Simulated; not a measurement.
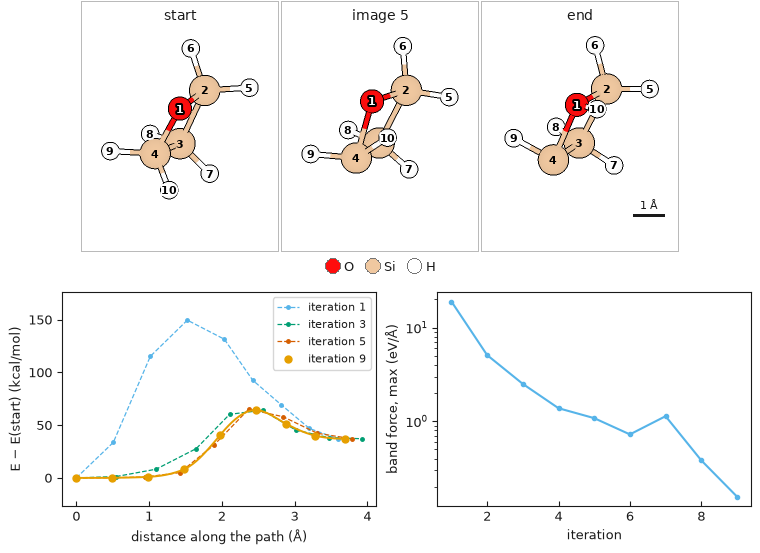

NEB run on Si$_{3}$H$_{6}$O. Images are numbered from 0 (start) to 8 (end). The plot follows the band through its iterations. The picture is a ball-and-stick view, seen from a free direction.

These are results of UKS revPBE-D4/STO-3G, not measurements. Run with 7 movable images; climbing image; force threshold 0.2 eV/Å; iteration limit 60; starting path through a guess of the saddle point.

How did the profile develop, and is the result final?

Answer. The run is converged, with reservations. The band converged in 9 iterations. The largest component of the band force went from 19 to 0.16 eV/Å. The climbing image converged on the top of the path. Its curvatures weren't checked. The force threshold is loose. The first iteration put the highest image at 149.6 kcal/mol. The highest point, image 5, lies 64.3 kcal/mol above the start and 27.2 kcal/mol above the end; the end is at +37.2 kcal/mol relative to the start.

Limits of the set-up: STO-3G is a minimal basis, so the numbers are rough.

Time and hardware: the revPBE-D4/STO-3G path search behind this (10 atoms in its input) took 1.7 min on one thread of Intel Xeon 6975P-C (Granite Rapids), with a peak memory of 0.13 GiB. The host was shared, and the program was a development build.
